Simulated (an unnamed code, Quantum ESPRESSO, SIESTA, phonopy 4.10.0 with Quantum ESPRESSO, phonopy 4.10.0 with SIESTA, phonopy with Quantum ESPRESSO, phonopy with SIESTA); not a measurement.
# BeGe (Pm-3m): converging finite-displacement phonons

Wanted: convergence of finite-displacement phonons of BeGe (Pm-3m).

Main program and level: Quantum ESPRESSO 7.5; DFT PBE, plane waves, GBRV ultrasoft pseudopotentials (first level).

The structure was built from a prototype and need not be the compound's stable phase.

### 1. Starting point

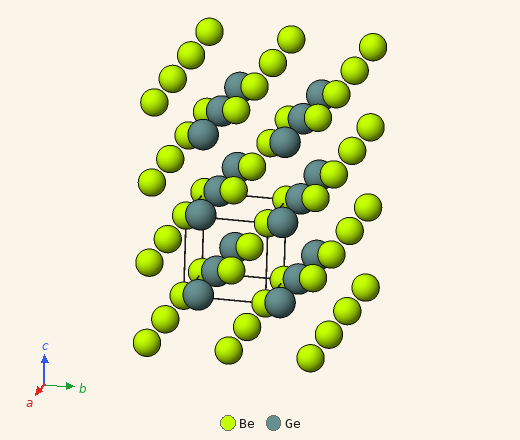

The starting structure, seen slightly off an axis (beryllium green, germanium teal). 3×2×3 cells are drawn. Some periodic images of atoms are drawn too.

### 2. A first look

A cheap run with smearing and empty bands tells whether the crystal has a gap, which sets the smearing width and the k meshes later on.

This step: DFT PBE, scalar-relativistic, plane waves, PAW; PAW set soft_1 (unnamed code).

Input file input.yaml:

```yaml
crystal:
  lattice:
    - [2.94914272, 0.0, 0.0]
    - [0.0, 2.94914272, 0.0]
    - [0.0, 0.0, 2.94914272]
  atoms:
    - { symbol: Be, position: [0.0, 0.0, 0.0] }
    - { symbol: Ge, position: [0.5, 0.5, 0.5] }
kpoints:
  mp_grid: { grid: [6, 6, 6] }
hamiltonian:
  xc: pbe
  pseudopotentials: { kind: paw, paw: { folder: soft_1 } }
scf:
  occupations: { method: gaussian, width: 0.1 }
output:
  forces: true
  stress: true
  eigenvalues: true
```

Run with:

```
> dft run input.yaml --threads 4 --pin off --max-ram 9216MiB --backend cpu --events-out ev --progress --plain --runs-dir out
```

Numbers of over 12 decimals in the logs are rounded to 6 here.

The program printed:

```text
Engine: dft, aarch64-unknown-linux-gnu
Pseudopotentials: kind: paw
Pseudopotential: Be, paw, valence charge 2, recommended cutoff 420 eV (normal), soft_1/Be.paw
Pseudopotential: Ge, paw, valence charge 14, recommended cutoff 420 eV (normal), soft_1/Ge.paw
Functional definition: PBE
  parameter kappa = 0.804
  parameter beta = 0.066725
  exchange = pbe_x(kappa = kappa, mu = beta*pi^2/3)
  correlation = pbe_c(beta = beta)
Crystal: 2 atoms, lattice volume = 25.650 Å³
Basis set: ecut = 420 eV, 485 PW (Γ), exchange–correlation on 40×40×40 points (8 copies of the dense FFT grid, shifted against one another)
Bands: 12, of which v1, the nominal top of the filled ones, is band 8 counted from 1 (7 counted from 0)
Symmetry: 48 space group operations
Space group: Pm-3m (ITA 221), of the structure as read, at distance tolerance 2.9e-5 Å
k-points: 20 of 216
Non-local potential: Be, projectors of the file, l = 0: 2, l = 1: 2, l = 2: 1
[...]
E_ewald      = -1494.990519
  E_smearing   = -0.006796  (= −TS)
  E_closure    = 0.000000  (closes the sum)
  Σ components = -4386.475047   (vs F -4386.475047, Δ=0.00e0)
--- Forces (eV/Å), atoms counted from 1 ---
  atom   1  Be    -0.00000000     0.00000000     0.00000000
  atom   2  Ge     0.00000000     0.00000000     0.00000000
  max |Σ_I F_I| component: 1.47e-29 eV/Å
--- Stress (GPa, compression-positive) ---
        7.411565       0.000000       0.000000
        0.000000       7.411565       0.000000
        0.000000       0.000000       7.411565
  P = ⅓ Tr σ = 7.4116 GPa (74.116 kbar)
--- Band table (eV; the first three rows and the last of 20) ---
  k-point 0: bands = [... 4 lower, -13.4738, -2.3623, 12.3980, 12.3980, 12.3980, 16.9733, 17.2451, 17.2451, ... 4 higher]
  k-point 1: bands = [... 4 lower, -13.4730, -1.9307, 9.3049, 12.8863, 12.8863, 17.2065, 17.6923, 20.9348, ... 4 higher]
  k-point 2: bands = [... 4 lower, -13.4713, -0.6882, 5.5132, 14.3282, 14.3282, 17.6836, 19.0333, 19.7310, ... 4 higher]
  k-point 19: bands = [... 4 lower, -13.4180, 7.5220, 9.5030, 9.5030, 9.5030, 10.8032, 10.8032, 10.8032, ... 4 higher]
[key lines of the parts left out:]
SCF converged after 6 iterations
Free energy (F): -4386.475047 eV
Fermi energy:    11.301883 eV
```

It took 0.36 s on 4 threads of Arm Neoverse V1, shared host; peak memory 0.26 GiB.

Worked out from the results:

* pressure: 7.412 GPa
* volume per atom: 12.83 Å³
* gap on the k-mesh: 0 eV

No gap opens on this mesh, so smearing is kept; the start stands at 7.4 GPa.

### 3. Relaxing the cell, Quantum ESPRESSO PBE

A level has its own equilibrium cell, which is sought here; levels that aren't relaxed below take the first one's cell. Plane waves with GBRV ultrasoft potentials: the basis doesn't move with the atoms and converges with the cutoff.

This step: DFT PBE, plane waves, GBRV ultrasoft pseudopotentials (Quantum ESPRESSO 7.5).

Input file relax.py:

```python
import os
import numpy as np
from ase.io import read, write
from ase.calculators.espresso import Espresso, EspressoProfile
from ase.constraints import FixSymmetry
from ase.optimize import BFGS
from ase.filters import FrechetCellFilter

def calculator(label):
    return Espresso(profile=EspressoProfile(command='mpirun -n 4 pw.x -nk 4', pseudo_dir=os.path.abspath('pseudo')), directory=label,
                    pseudopotentials={'Be': 'Be.upf', 'Ge': 'Ge.upf'}, kpts=(14, 14, 14),
                    input_data=dict(ecutwfc=61.0, ecutrho=366.0, occupations='smearing', smearing='fd', degauss=0.00735, conv_thr=1e-10,
                                    mixing_beta=0.7, electron_maxstep=200, tprnfor=True, tstress=True))

atoms = read('POSCAR')
atoms.set_constraint(FixSymmetry(atoms, symprec=1e-3))
atoms.calc = calculator('relax')
opt = BFGS(FrechetCellFilter(atoms), trajectory='relax.traj')
if not opt.run(fmax=0.002, steps=80):
    raise RuntimeError('relaxation not converged')
print('cell', atoms.cell.cellpar().round(4), 'volume per atom', round(atoms.get_volume() / len(atoms), 4))
```

Input file POSCAR:

```
Be Ge
 1.0000000000000000
     2.9491427200000002    0.0000000000000000    0.0000000000000000
     0.0000000000000000    2.9491427200000002    0.0000000000000000
     0.0000000000000000    0.0000000000000000    2.9491427200000002
 Be  Ge 
   1   1
Direct
  0.0000000000000000  0.0000000000000000  0.0000000000000000
  0.5000000000000000  0.5000000000000000  0.5000000000000000
```

Run with:

```
> python relax.py
```

The program printed:

```text
[clock times left out]
Step          Energy          fmax
BFGS:    0    -3289.990520        0.598059
BFGS:    1    -3290.004589        0.496030
BFGS:    2    -3290.037360        0.036241
BFGS:    3    -3290.037561        0.002436
BFGS:    4    -3290.037563        0.000013
cell [ 3.0292  3.0292  3.0292 90.     90.     90.    ] volume per atom 13.8985
```

The steps of the relaxation:

| step | energy less that of the first step (eV) | volume (Å³) |
| --- | --- | --- |
| 1 | 0.0000 | 25.65 |
| 2 | -0.0141 | 25.98 |
| 3 | -0.0468 | 27.65 |
| 4 | -0.0470 | 27.79 |
| 5 | -0.0470 | 27.80 |

| conventional cell, symmetrised | before | after | change |
| --- | --- | --- | --- |
| a (Å) | 2.949 | 3.029 | +2.7 % |
| b (Å) | 2.949 | 3.029 | +2.7 % |
| c (Å) | 2.949 | 3.029 | +2.7 % |
| volume (Å³/atom) | 12.83 | 13.90 | +8.4 % |

Final coordinates:

```cif
data_structure
_symmetry_space_group_name_H-M 'P 1'
_symmetry_Int_Tables_number 1
_cell_length_a 3.0292
_cell_length_b 3.0292
_cell_length_c 3.0292
_cell_angle_alpha 90.000
_cell_angle_beta 90.000
_cell_angle_gamma 90.000
_cell_volume 27.80
loop_
_atom_site_label
_atom_site_type_symbol
_atom_site_fract_x
_atom_site_fract_y
_atom_site_fract_z
_atom_site_occupancy
Be1 Be 0.00000 0.00000 0.00000 1
Ge2 Ge 0.50000 0.50000 0.50000 1
```

Worked out from the results:

```
volume per atom : 13.90 Å³
```

The cutoff is raised for this step, since the stress converges more slowly than the forces and a low one would shrink the cell.

### 4. Displaced cells, Quantum ESPRESSO PBE (own cell)

At the zone centre all cells move alike, so single atoms of the unit cell are moved, by 0.02 Å along the few directions that symmetry leaves unlike. A plane-wave run of another program serves as the yardstick of the series.

Input file forces.py:

```python
import os
import numpy as np
from ase.io import read, write
from ase.calculators.espresso import Espresso, EspressoProfile
from glob import glob

def calculator(label):
    return Espresso(profile=EspressoProfile(command='mpirun -n 4 pw.x -nk 4', pseudo_dir=os.path.abspath('pseudo')), directory=label,
                    pseudopotentials={'Be': 'Be.upf', 'Ge': 'Ge.upf'}, kpts=(14, 14, 14),
                    input_data=dict(ecutwfc=45.0, ecutrho=270.0, occupations='smearing', smearing='fd', degauss=0.00735, conv_thr=1e-10,
                                    mixing_beta=0.7, electron_maxstep=200, tprnfor=True, tstress=False))

forces = []
for name in sorted(glob('POSCAR-*')):
    atoms = read(name, format='vasp')
    atoms.calc = calculator(name.replace('POSCAR', 'disp'))
    forces.append(atoms.get_forces())
    print(name, 'energy', round(atoms.get_potential_energy(), 6), 'eV  largest force', round(float(abs(forces[-1]).max()), 5), 'eV/A', flush=True)
np.save('forces.npy', np.array(forces))
```

Input file POSCAR:

```
Be Ge
 1.0000000000000000
     3.0292337000000020    0.0000000000000000    0.0000000000000000
     0.0000000000000000    3.0292337000000020    0.0000000000000000
     0.0000000000000000    0.0000000000000000    3.0292337000000020
 Be  Ge 
   1   1
Direct
  0.0000000000000000  0.0000000000000000  0.0000000000000000
  0.5000000000000000  0.5000000000000000  0.5000000000000000
```

Input file displace.py:

```python
import phonopy
from phonopy.interface.calculator import read_crystal_structure, write_supercells_with_displacements

cell, info = read_crystal_structure('POSCAR', interface_mode='vasp')
ph = phonopy.Phonopy(cell, supercell_matrix=[1, 1, 1], primitive_matrix='P')
ph.generate_displacements(distance=0.02)
write_supercells_with_displacements('vasp', ph.supercell, ph.supercells_with_displacements)
ph.save('phonopy_disp.yaml')
print(len(ph.supercells_with_displacements), 'displaced supercells of', len(ph.supercell), 'atoms')
```

Run with:

```
> python displace.py
> python forces.py
```

The program printed:

```text
POSCAR-001 energy -3290.033012 eV  largest force 0.01746 eV/A
POSCAR-002 energy -3290.033042 eV  largest force 0.01618 eV/A
```

The largest force components lie between 0.016 and 0.017 eV/Å. The forces are taken at 45 Ry, well under the cutoff of the relaxation, so they carry a larger basis error.

### 5. From forces to phonons, Quantum ESPRESSO PBE (own cell)

Forces over shifts give the constants, symmetry fills in the rest, and the drift of the forces is removed so that the acoustic modes vanish at Γ.

Input file phonons.py:

```python
import numpy as np
import phonopy

ph = phonopy.load('phonopy_disp.yaml', produce_fc=False, is_nac=False)
f = np.load('forces.npy')
ph.forces = f - f.mean(axis=1, keepdims=True)
ph.produce_force_constants()
ph.symmetrize_force_constants()
ph.run_qpoints([[0, 0, 0]])
print('THz', np.round(ph.qpoints.frequencies[0], 3))
ph.set_irreps([0, 0, 0], degeneracy_tolerance=0.05)
ph.show_irreps()
```

Run with:

```
> python phonons.py
```

The program printed:

```text
THz [-0.    -0.     0.     5.063  5.063  5.063]

-------------------------------
  Irreducible representations
-------------------------------
q-point: [0. 0. 0.]
Point group: m-3m
Point group at q-point: m-3m

Original rotation matrices:

     1         2         3         4         5         6
 --------  --------  --------  --------  --------  --------
  1  0  0  -1  0  0   0 -1  0   0  1  0  -1  0  0   1  0  0
  0  1  0   0 -1  0   1  0  0  -1  0  0   0 -1  0   0  1  0
  0  0  1   0  0 -1   0  0  1   0  0 -1   0  0  1   0  0 -1

     7         8         9        10        11        12
 --------  --------  --------  --------  --------  --------
  0  1  0   0 -1  0   1  0  0  -1  0  0   0 -1  0   0  1  0
 -1  0  0   1  0  0   0 -1  0   0  1  0  -1  0  0   1  0  0
  0  0  1   0  0 -1   0  0 -1   0  0  1   0  0 -1   0  0  1

    13        14        15        16        17        18
 --------  --------  --------  --------  --------  --------
 -1  0  0   1  0  0   0  1  0   0 -1  0   0  0  1   0  0 -1
  0  1  0   0 -1  0   1  0  0  -1  0  0   1  0  0  -1  0  0
  0  0 -1   0  0  1   0  0 -1   0  0  1   0  1  0   0 -1  0

    19        20        21        22        23        24
 --------  --------  --------  --------  --------  --------
  0  0  1   0  0 -1   0  0  1   0  0 -1   0  0  1   0  0 -1
  0 -1  0   0  1  0  -1  0  0   1  0  0   0  1  0   0 -1  0
  1  0  0  -1  0  0   0 -1  0   0  1  0  -1  0  0   1  0  0

    25        26        27        28        29        30
 --------  --------  --------  --------  --------  --------
  0  0 -1   0  0  1   0  0 -1   0  0  1   0  0 -1   0  0  1
  1  0  0  -1  0  0   0 -1  0   0  1  0  -1  0  0   1  0  0
  0 -1  0   0  1  0  -1  0  0   1  0  0   0  1  0   0 -1  0

    31        32        33        34        35        36
 --------  --------  --------  --------  --------  --------
  0  0 -1   0  0  1   0  1  0   0 -1  0   1  0  0  -1  0  0
[...]
37        38        39        40        41        42
 --------  --------  --------  --------  --------  --------
[...]
43        44        45        46        47        48
 --------  --------  --------  --------  --------  --------
[...]
Transformation matrix:

 1.000  0.000  0.000
 0.000  1.000  0.000
 0.000  0.000  1.000

Rotation matrices after transformation matrix:

     E         i        C4        S4       C4^2       sgh
 --------  --------  --------  --------  --------  --------
[...]
C4        S4       C4^2       sgh       C2        sgd
 --------  --------  --------  --------  --------  --------
[...]
C4^2       sgh       C2        sgd       C3        S6
 --------  --------  --------  --------  --------  --------
[...]
C2        sgd       C3        S6        C4        S4
 --------  --------  --------  --------  --------  --------
[...]
C3        S6        C2        sgd       C3        S6
 --------  --------  --------  --------  --------  --------
[...]
C4        S4        C3        S6        C4        S4
 --------  --------  --------  --------  --------  --------
[...]
0  1  0   0 -1  0   0  0  1   0  0 -1   0  0  1   0  0 -1
  1  0  0  -1  0  0   1  0  0  -1  0  0   0 -1  0   0  1  0

    C3        S6        C2        sgd       C3        S6
 --------  --------  --------  --------  --------  --------
  0 -1  0   0  1  0  -1  0  0   1  0  0   0 -1  0   0  1  0
  0  0  1   0  0 -1   0  0  1   0  0 -1   0  0 -1   0  0  1
 -1  0  0   1  0  0   0  1  0   0 -1  0   1  0  0  -1  0  0

    C2        sgd       C3        S6        C4        S4
 --------  --------  --------  --------  --------  --------
 -1  0  0   1  0  0   0  1  0   0 -1  0   1  0  0  -1  0  0
  0  0 -1   0  0  1   0  0 -1   0  0  1   0  0 -1   0  0  1
  0 -1  0   0  1  0  -1  0  0   1  0  0   0  1  0   0 -1  0

Character table:

  1 (  -0.000): T1u
    ( 3,   0.0) ( 3, 180.0) ( 1,   0.0) ( 1, 180.0) ( 1, 180.0) ( 1,   0.0)
    ( 1,   0.0) ( 1, 180.0) ( 1, 180.0) ( 1,   0.0) ( 1, 180.0) ( 1,   0.0)
    ( 1, 180.0) ( 1,   0.0) ( 1, 180.0) ( 1,   0.0) ( 0,   0.0) ( 0,   0.0)
    ( 1, 180.0) ( 1,   0.0) ( 0,   0.0) ( 0,   0.0) ( 1,   0.0) ( 1, 180.0)
    ( 0,   0.0) ( 0,   0.0) ( 1, 180.0) ( 1,   0.0) ( 0,   0.0) ( 0,   0.0)
    ( 1,   0.0) ( 1, 180.0) ( 0,   0.0) ( 0,   0.0) ( 1,   0.0) ( 1, 180.0)
    ( 0,   0.0) ( 0,   0.0) ( 1, 180.0) ( 1,   0.0) ( 0,   0.0) ( 0,   0.0)
    ( 1, 180.0) ( 1,   0.0) ( 0,   0.0) ( 0,   0.0) ( 1,   0.0) ( 1, 180.0)

  4 (   5.063): T1u
    ( 3,   0.0) ( 3, 180.0) ( 1,   0.0) ( 1, 180.0) ( 1, 180.0) ( 1,   0.0)
    ( 1,   0.0) ( 1, 180.0) ( 1, 180.0) ( 1,   0.0) ( 1, 180.0) ( 1,   0.0)
    ( 1, 180.0) ( 1,   0.0) ( 1, 180.0) ( 1,   0.0) ( 0,   0.0) ( 0,   0.0)
    ( 1, 180.0) ( 1,   0.0) ( 0,   0.0) ( 0,   0.0) ( 1,   0.0) ( 1, 180.0)
    ( 0,   0.0) ( 0,   0.0) ( 1, 180.0) ( 1,   0.0) ( 0,   0.0) ( 0,   0.0)
    ( 1,   0.0) ( 1, 180.0) ( 0,   0.0) ( 0,   0.0) ( 1,   0.0) ( 1, 180.0)
    ( 0,   0.0) ( 0,   0.0) ( 1, 180.0) ( 1,   0.0) ( 0,   0.0) ( 0,   0.0)
    ( 1, 180.0) ( 1,   0.0) ( 0,   0.0) ( 0,   0.0) ( 1,   0.0) ( 1, 180.0)
```

Numbers from this step:

```yaml
highest_optical_zone_centre_mode_no_lo_to_term: 168.9 cm⁻¹
lowest_optical_zone_centre_mode: 168.9 cm⁻¹
```

No LO-TO term; unit eigenvectors of the mass-weighted matrix. The modes at Γ (shares of kinetic energy by element, %):

| mode | frequency (cm⁻¹) | symmetry | Be % | Ge % |
| --- | --- | --- | --- | --- |
| 1 | 0.0 | T1u | 11 | 89 |
| 2 | 0.0 | T1u | 11 | 89 |
| 3 | 0.0 | T1u | 11 | 89 |
| 4 | 168.9 | T1u | 89 | 11 |
| 5 | 168.9 | T1u | 89 | 11 |
| 6 | 168.9 | T1u | 89 | 11 |

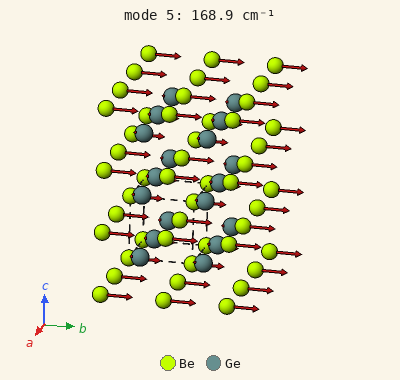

Displacement patterns of mode 5 at Γ; arrows are exaggerated. 3×2×3 cells are drawn. Some periodic images of atoms are drawn too.

The lowest optical mode at Γ lies at 169 cm⁻¹.

### 6. Displaced cells, shift 0.02 Å

A small shift can drown in the noise of the forces and a large one picks up anharmonic terms, so the shift is scanned. Strictly confined atomic orbitals (DZP) keep the basis small; forces then carry an error of the basis and a ripple from the real-space grid.

This step: DFT PBE, numerical atomic orbitals (DZP), PseudoDojo norm-conserving pseudopotentials converted to PSML (SIESTA 5.4.2).

Input file forces.py:

```python
import os
import numpy as np
from ase.io import read, write
from ase.units import Rydberg
from ase.calculators.siesta import Siesta
from ase.calculators.siesta.parameters import Species
from glob import glob

def calculator(label):
    return Siesta(label='siesta', directory=label, command='mpirun -n 4 siesta < PREFIX.fdf > PREFIX.out', xc='PBE', basis_set='DZP',
                  energy_shift=0.002 * Rydberg, mesh_cutoff=800 * Rydberg, spin='non-polarized', pseudo_path=os.path.abspath('pseudo'), symlink_pseudos=True,
                  species=[Species(symbol=e, basis_set='DZP', pseudopotential=e + '.psml') for e in ['Be', 'Ge']],
                  fdf_arguments={'kgrid.MonkhorstPack': ['14 0 0 0.0', '0 14 0 0.0', '0 0 14 0.0'], 'SCF.DM.Tolerance': 1e-6, 'MaxSCFIterations': 200, 'SCF.MustConverge': True,
                                 'ElectronicTemperature': '0.1 eV', 'SCF.Mixer.Weight': 0.2, 'SCF.Mixer.History': 8, 'Diag.ParallelOverK': True, 'PAO.Polarization.NonPerturbative': True,
                                 'Grid.CellSampling': ['0.5 0.5 0.0', '0.5 0.0 0.5', '0.0 0.5 0.5']})

forces = []
for name in sorted(glob('POSCAR-*')):
    atoms = read(name, format='vasp')
    atoms.calc = calculator(name.replace('POSCAR', 'disp'))
    forces.append(atoms.get_forces())
    print(name, 'energy', round(atoms.get_potential_energy(), 6), 'eV  largest force', round(float(abs(forces[-1]).max()), 5), 'eV/A', flush=True)
np.save('forces.npy', np.array(forces))
```

POSCAR is that of step 4.

displace.py is that of step 4.

Run with:

```
> python displace.py
> python forces.py
```

The program printed:

```text
POSCAR-001 energy -2808.431842 eV  largest force 0.05227 eV/A
POSCAR-002 energy -2808.431843 eV  largest force 0.05214 eV/A
```

The largest force component is 0.052 eV/Å.

### 7. From forces to phonons, shift 0.02 Å

phonons.py is that of step 5.

Run with:

```
> python phonons.py
```

The program printed:

```text
THz [-8.913 -8.913 -8.913 -0.     0.     0.   ]

-------------------------------
  Irreducible representations
-------------------------------
q-point: [0. 0. 0.]
Point group: m-3m
Point group at q-point: m-3m

Original rotation matrices:

     1         2         3         4         5         6
 --------  --------  --------  --------  --------  --------
  1  0  0  -1  0  0   0 -1  0   0  1  0  -1  0  0   1  0  0
  0  1  0   0 -1  0   1  0  0  -1  0  0   0 -1  0   0  1  0
  0  0  1   0  0 -1   0  0  1   0  0 -1   0  0  1   0  0 -1

     7         8         9        10        11        12
 --------  --------  --------  --------  --------  --------
[...]
13        14        15        16        17        18
 --------  --------  --------  --------  --------  --------
[...]
37        38        39        40        41        42
[...]
43        44        45        46        47        48
[...]
Transformation matrix:

 1.000  0.000  0.000
 0.000  1.000  0.000
 0.000  0.000  1.000

[...]
C4        S4       C4^2       sgh       C2        sgd
[...]
C4^2       sgh       C2        sgd       C3        S6
[...]
C2        sgd       C3        S6        C4        S4
[...]
C3        S6        C2        sgd       C3        S6
[...]
C4        S4        C3        S6        C4        S4
[...]
C3        S6        C2        sgd       C3        S6
 --------  --------  --------  --------  --------  --------
[...]
C2        sgd       C3        S6        C4        S4
 --------  --------  --------  --------  --------  --------
[...]
0  0 -1   0  0  1   0  0 -1   0  0  1   0  0 -1   0  0  1
  0 -1  0   0  1  0  -1  0  0   1  0  0   0  1  0   0 -1  0

Character table:

  1 (  -8.913): T1u
    ( 3,   0.0) ( 3, 180.0) ( 1,   0.0) ( 1, 180.0) ( 1, 180.0) ( 1,   0.0)
    ( 1,   0.0) ( 1, 180.0) ( 1, 180.0) ( 1,   0.0) ( 1, 180.0) ( 1,   0.0)
    ( 1, 180.0) ( 1,   0.0) ( 1, 180.0) ( 1,   0.0) ( 0,   0.0) ( 0,   0.0)
[...]
4 (  -0.000): T1u
[...]
( 0,   0.0) ( 0,   0.0) ( 1, 180.0) ( 1,   0.0) ( 0,   0.0) ( 0,   0.0)
    ( 1, 180.0) ( 1,   0.0) ( 0,   0.0) ( 0,   0.0) ( 1,   0.0) ( 1, 180.0)
```

The highest optical mode goes from 169 cm⁻¹ in the first run to 297i cm⁻¹ in the same cell. An imaginary mode of 297i cm⁻¹ appears.

### 8. Side by side: Quantum ESPRESSO PBE GBRV ultrasoft 45 (own cell) and SIESTA PBE DZP, shift 0.02 A

Both runs label their modes, so like is set beside like.

Numbers from this step:

```yaml
root_mean_square_difference: 466.2 cm⁻¹
largest_difference: 466.2 cm⁻¹
```

Optical modes, paired by symmetry label. Frequencies side by side, by row:

| q (reciprocal lattice) | mode | Quantum ESPRESSO PBE GBRV ultrasoft 45 (own cell) (cm⁻¹) | SIESTA PBE DZP, shift 0.02 A (cm⁻¹) |
| --- | --- | --- | --- |
| 0 0 0 | 4 | 168.9 | -297.3 |
| 0 0 0 | 5 | 168.9 | -297.3 |
| 0 0 0 | 6 | 168.9 | -297.3 |

The largest difference on the solved modes is 466.2 cm⁻¹, 276 % of the first level's highest frequency, on a mode that goes from 169 to 297i cm⁻¹.

(Continued in part 2 of 3.)

[Host names and launcher messages were left out of these logs when they were recorded.]

[Logs are printed without paths, hosts, clocks, repeated set-up lines and the standing remarks that a program may print on its own settings, such as how far it seeks lower states.]

[Hosts, paths, dates, database ids (printed as entryN), source tags and the programs' standing remarks are cut or masked in the printed files.]
